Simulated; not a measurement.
## Band-structure calculation of GdClF (part 1 of 3)

System: GdClF (slab, 3 atoms in the cell).
Method: DFT PBE+D3(BJ), spin-orbit coupling, plane waves, PAW.

Figures and captions count atoms from 1; the log counts them from 0 in places.

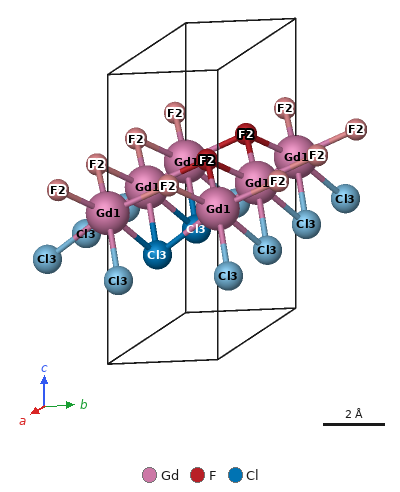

**Figure 1.** The structure (ball-and-stick view of the 2 × 1 repeat of the cell, with the vacuum cut short, seen slightly off an axis; neighbours outside the cell are drawn fainter; atoms are numbered from 1 in the order of the input).

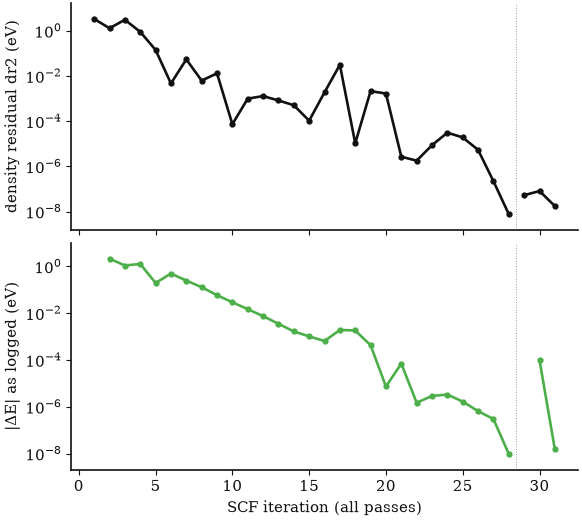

**Figure 2.** Convergence of the self-consistent field: density residual dr2 and size of the energy change against the SCF iteration. The dotted line parts a first SCF on fewer bands from the closing SCF on all bands, which starts from the first one's density. The passes take 28 and 3 iterations.

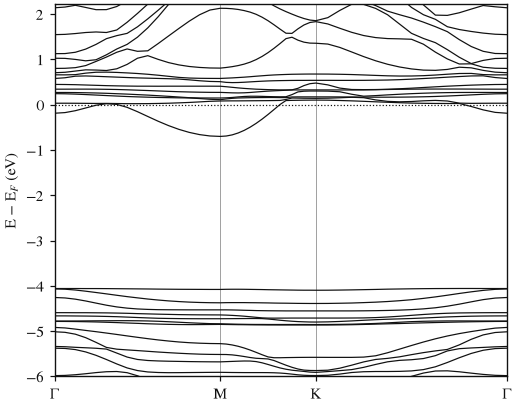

**Figure 3.** Band structure along Γ–M–K–Γ, with energies from the Fermi level. Bands cross the Fermi level: a metal at this level of theory.

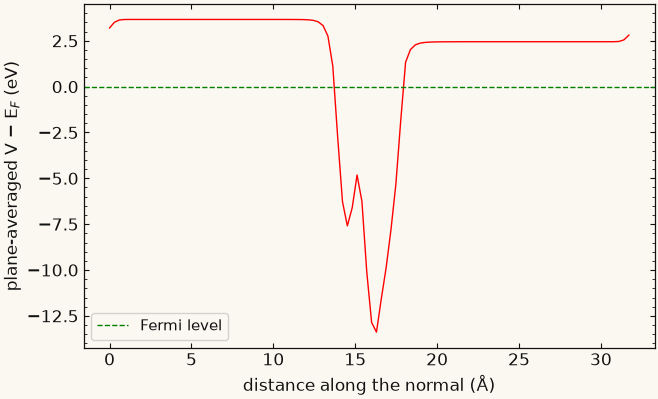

**Figure 4.** Plane average of the electrostatic potential energy of an electron across the cell, from the Fermi level. The vacuum level lies 2.45 eV above the Fermi level on the upper side and 3.66 eV on the lower.

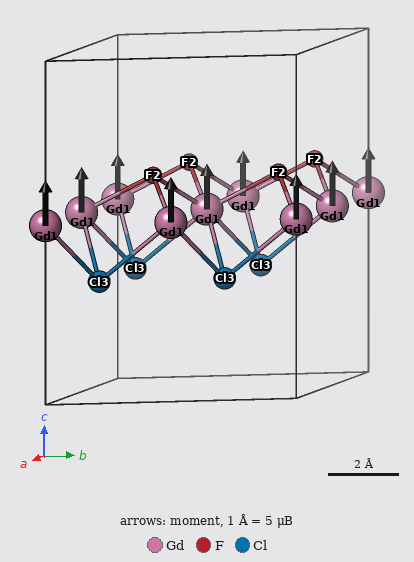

**Figure 5.** Magnetic moments of the sites as black arrows (ball-and-stick view of the 2 × 2 repeat of the cell, with the vacuum cut short, seen slightly off an axis; atoms are numbered from 1 in the order of the input); small moments hardly show. Site moments: Gd1 (6.55 μB); F2 (0.16 μB). They are counted near the atoms and needn't add up to the moment of the cell.

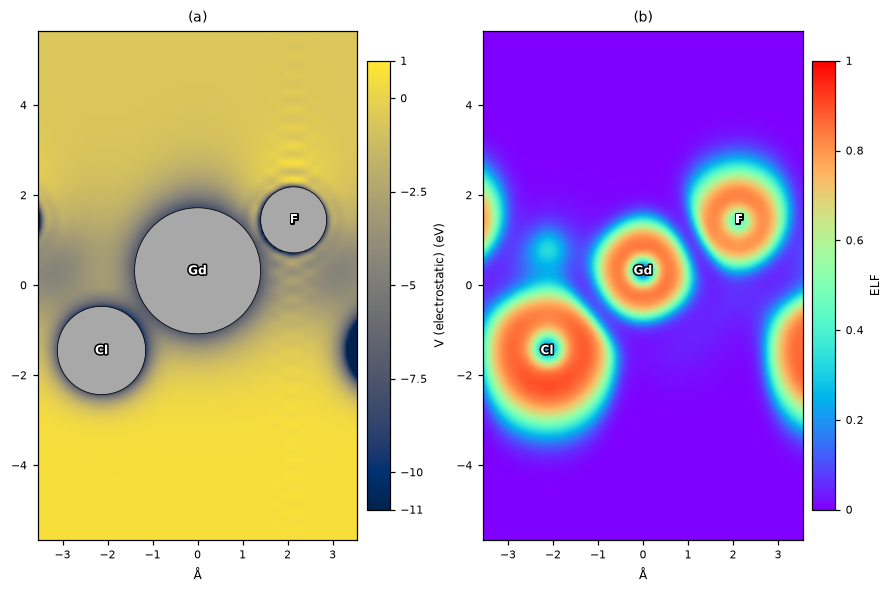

**Figure 6.** (a) electrostatic potential energy of an electron; (b) ELF on the (110) plane of the calculation cell, a cut from vacuum to vacuum. Grey discs, where drawn, cover atomic cores. The section cuts through Gd, F and Cl sites. Gd–F (2.42 Å): the ELF is about 0.10 at the midpoint (no shared pair; the contact is polar). Gd–Cl (2.77 Å): the ELF peaks at about 0.85 in the valence shell of Cl, 0.8 Å from its nucleus, and drops to about 0.10 between the two atoms; a polar contact without a shared pair, in a metal. The strong features right at Gd lie inside the PAW spheres (semicore, d or f shells) and say nothing about bonding. In a PAW calculation such maps are meaningful between the atoms, not at the nuclei.

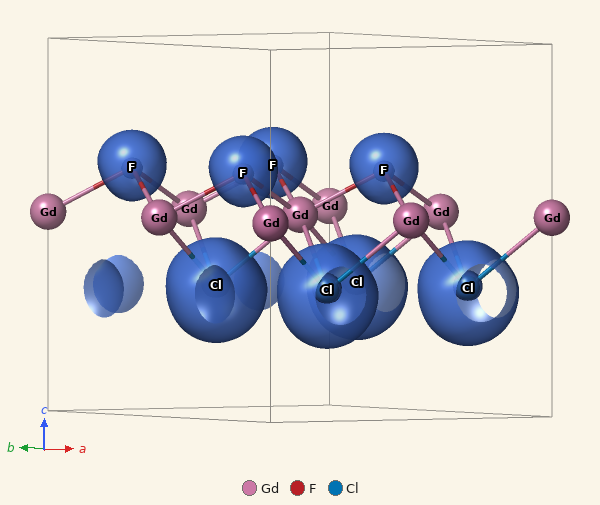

**Figure 7.** Isosurface of the ELF at 0.65 (blue), seen at an oblique angle. Only the valence region is drawn (cores and ρ < 0.01 e/Å³ removed). Sticks mark near contacts. Counts are for one cell; the picture repeats the cell along the surface. Profiles from the grid: Gd–F (2.42 Å): the ELF is about 0.10 at the midpoint (a polar contact without a shared pair, in a metal). Gd–Cl (2.77 Å): the ELF peaks at about 0.85 in the valence shell of Cl, 0.8 Å from its nucleus, and drops to about 0.10 between the two atoms (no shared pair; the contact is polar).

The input and output of the run follow.

**Input**
```yaml
crystal:
  lattice:
    - [3.6970450019, 0.0, 0.0]
    - [-1.848522501, 3.2017348906, 0.0]
    - [0.0, 0.0, 32.0]
  atoms:
    - { symbol: Gd, position: [0.0, 0.0, 0.5066565148], spin: 7.39, spin_axis: [0.0, 0.0, 1.0] }
    - { symbol: F, position: [0.3333333333, 0.6666666667, 0.5420106366] }
    - { symbol: Cl, position: [0.6666666667, 0.3333333333, 0.4513328485] }
  periodic: [true, true, false]
basis:
  ecutwfc: 420
kpoints:
  mp_grid: { grid: [15, 15, 1] }
  band_path:
    path:
      - [0, 0, 0]
      - [0.5, 0, 0]
      - [0.3333333333333, 0.3333333333333, 0]
      - [0, 0, 0]
    npoints: 16
hamiltonian:
  xc: pbe
  dispersion: d3bj
scf:
  occupations: { method: gaussian, width: 0.1 }
  lower_state_search: "off"
output:
  forces: true
  stress: true
  eigenvalues: true
  hubbard: { sites: [{ species: Gd, l: f }] }
  populations: true
  write_density: true
  write_potential: true
  elf: true
  volumetric_format: npy
magnetization:
  noncollinear: true
  spin_orbit: true
```

Command:
```bash
dft run input.yaml --threads 4 --pin off --max-ram 10240MiB --backend cpu --events-out ev --progress --plain --runs-dir out
```

**Output**
```
Warning: output.stress: scf.convergence.dr2_threshold = 1e-7 eV (the SCF's general default) is looser than the 3e-10 eV advised for a printed stress (1e-10 eV for each atom of the cell: 3). What an SCF threshold leaves in a stress goes as its square root, and in the free energy as the threshold itself, and one threshold admits the most on a small cell: of the crystals measured, under no hybrid functional and no lock of the moments, on runs that ended without the residual-converged pass, on stresses that held no estimate of that error, the worst erred by over 100 MPa in a component at 1e-7 eV an atom and by under 5 at 1e-10. Set scf.convergence.dr2_threshold to 3e-10 eV or tighter. The threshold is an SCF's pass mark: one that does not reach it within its budget of iterations ends unconverged, or closes short of it on a stop that the run arms, and scf.convergence.dr2_threshold's page says what that costs each kind of run
Gd: projections on atomic orbitals take those of the free atom [Kr 4d10] 4f7 5s2 5p6 5d1 6s2, of charge +0.00 (hamiltonian.pseudopotentials.projection_atoms); the dataset's partial waves leave at most 3.2e-4 of an orbital's norm unspanned inside its sphere
band count auto-derived: 46, from the close of a first SCF at 40 (N_el = 32.0; filled up to band 32; 40 by the electrons, moments and atoms)
Engine: dft, aarch64-unknown-linux-gnu
Pseudopotentials: kind: paw_fr
Pseudopotential: Gd, paw_fr, valence charge 18, recommended cutoff 420 eV (normal), Gd.paw#standard-fr
Pseudopotential: F, paw_fr, valence charge 7, recommended cutoff 420 eV (normal), F.paw#standard-fr
Pseudopotential: Cl, paw_fr, valence charge 7, recommended cutoff 420 eV (normal), Cl.paw#standard-fr
Functional definition: PBE
  parameter kappa = 0.804
  parameter beta = 0.06672455060314922
  exchange = pbe_x(kappa = kappa, mu = beta*pi^2/3)
  correlation = pbe_c(beta = beta)
Crystal: 3 atoms, lattice volume = 378.783 Å³
Basis set: ecut = 420 eV, 7427 PW (Γ), exchange–correlation on 50×50×432 points (8 copies of the dense FFT grid, shifted against one another)
Bands: 40, of which v1, the nominal top of the filled ones, is band 32 counted from 1 (31 counted from 0)
Symmetry: 3 space group operations + 3 with time reversal
Magnetic group: BNS 156.51 (UNI 1281), of the structure as read, at distance tolerance 7.2e-5 Å
k-points: 46 of 225 (time reversal used)
Projection manifold: j_resolved (fully-relativistic pseudo-atomic orbitals)
Non-local potential: Gd, projectors of the file, l = 0: 3, l = 1: 4, l = 2: 4, l = 3: 6
Non-local potential: F, projectors of the file, l = 0: 2, l = 1: 4, l = 2: 2
Non-local potential: Cl, projectors of the file, l = 0: 2, l = 1: 4, l = 2: 4
PAW form: soft (Blöchl's): semilocal exchange-correlation on the pseudo side does not see the compensation charge
PAW one-centre angular grid: Gd, 590 points (default); XC on 64 Gauss nodes
PAW one-centre angular grid: F, 110 points (default); XC on 64 Gauss nodes
PAW one-centre angular grid: Cl, 110 points (default); XC on 64 Gauss nodes
Initial density: superposition of atomic densities (neutral atoms: chi_scale 0, normalization atom)
Starting moments: Σ|m| = 7.39 μB on 1 of 3 sites
Initial wavefunctions: pseudopotential atomic-orbital guess
Functional: x = pbe(κ = 0.804, μ = 0.2195149727645171), c = pbe(β = 0.06672455060314922)
```

Time and hardware: the PBE+D3(BJ) single point with spin-orbit coupling behind this (3 atoms in its input) took 4.1 min of wall time on 4 threads of Arm Neoverse V2, with a peak memory of 2.4 GiB. The host was shared, and the program was a development build.
